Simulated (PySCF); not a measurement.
# C7H10N (SMILES C=C(C)[C@H]1C[C]=NC1) (doublet): what the fields show

```xyz
18

C    -1.7228    1.2741    0.6594
C    -0.9114    0.3385    0.1858
C    -1.4360   -0.8573   -0.5573
C     0.5746    0.4338    0.3640
C     1.2001   -0.8693    0.9647
C     2.0850   -1.2906   -0.1482
N     2.1590   -0.5788   -1.1510
C     1.3107    0.5963   -1.0125
H    -1.3576    2.1262    1.2070
H    -2.7887    1.2246    0.5150
H    -0.6951   -1.2488   -1.2499
H    -2.3380   -0.6007   -1.1076
H    -1.6934   -1.6524    0.1436
H     0.8041    1.2856    1.0073
H     1.7827   -0.6726    1.8646
H     0.4564   -1.6292    1.1957
H     1.9434    1.4851   -1.0375
H     0.6183    0.6418   -1.8547
```

Geometry: GFN2-xTB.

Computed with UKS B3LYP, pcH-1 on C H N, non-relativistic, mean-field spin-orbit, GIAO in PySCF 2.14.0, density-fitted response routines.

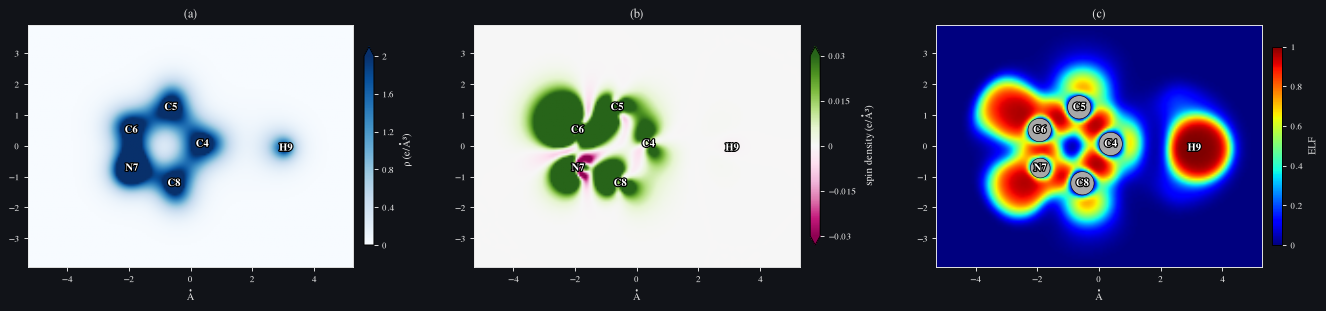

Figure 1. (a) total electron density; (b) spin density (α minus β); (c) electron localisation function on the plane of atoms C5, C4 and C8. Grey discs cover the atomic cores in the ELF map.

> Interpret the plot.

- The plane passes through C, N and H nuclei.
- C–N (1.23 Å): the density is about 3.1 e/Å³ at the midpoint; the ELF peaks at about 0.90 between the atoms; a short, multiple covalent bond.
- C–C (1.48 Å): ρ at the midpoint is about 1.7 e/Å³; the ELF peaks at about 0.95 between the atoms, as expected for a covalent bond.
- The ELF also peaks beside N7 and C6, away from the bonds: non-bonding electrons, paired or unpaired.
- The unpaired spin (1 electron) lies mostly on C6 (about 0.7), N7 (about 0.1) and C5 (about 0.1), in electrons by Hirshfeld's partition.

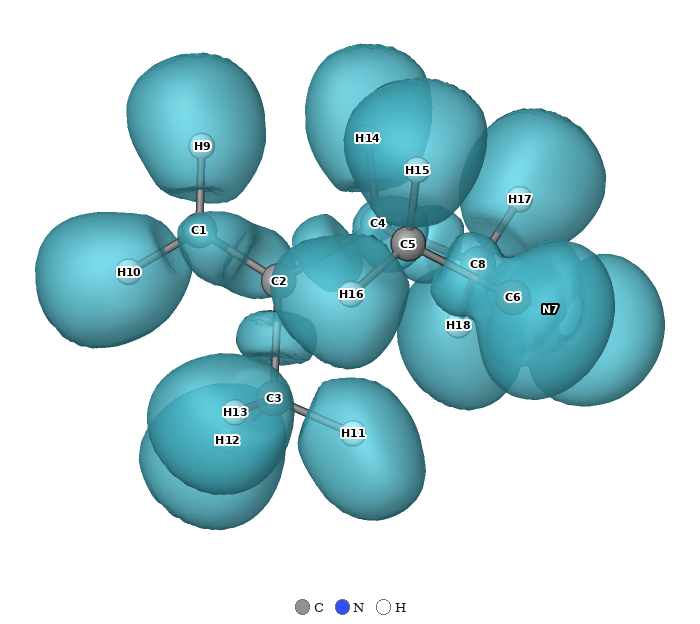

Figure 2. Isosurface of the electron localisation function at 0.75 (cyan), seen at a tilt. Only the valence region is drawn (cores and ρ < 0.01 e/Å³ removed).

> Where are the electrons localised?

The surface consists of five regions between bonded C–C atoms (shared pairs), ten regions around hydrogen nuclei, one region on C in which the atom's valence shell and bonds are merged and one region on N in which the atom's valence shell and bonds are merged. Along the contacts the grid gives the following. C–C (1.33 Å): the ELF peaks at about 0.95 between the atoms: a multiple bond.

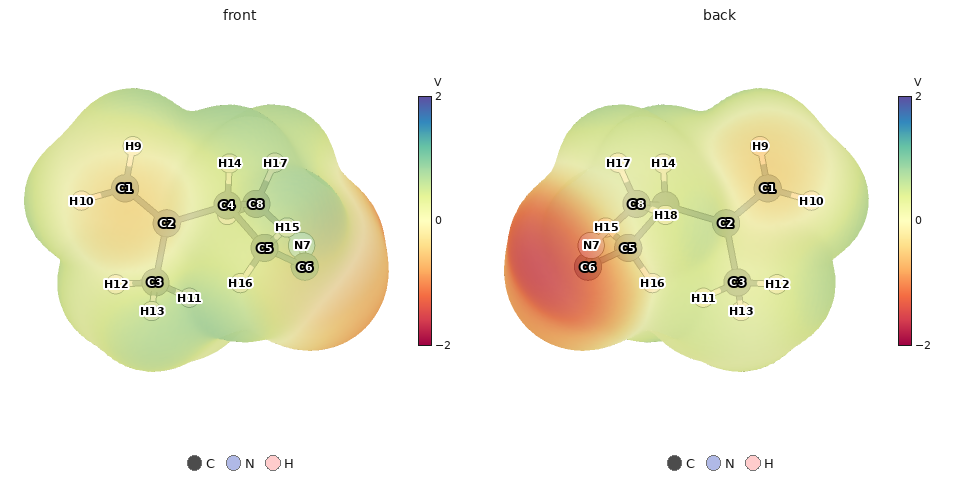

Figure 3. The molecular electrostatic potential painted on the density surface at 0.001 e/bohr³, seen from the front and from behind; red is negative and blue positive.

> Where is the surface potential most negative and most positive?

The most negative region (about −1.6 V) lies over N7, the most positive (about +0.8 V) over H13, H15 and H16. N7 is a likely acceptor of a hydrogen bond.

The PySCF run behind this (18 atoms in its input) took 89 s of wall time on one thread of Arm Neoverse V2, with a peak memory of 0.97 GiB. The host was shared with other jobs.
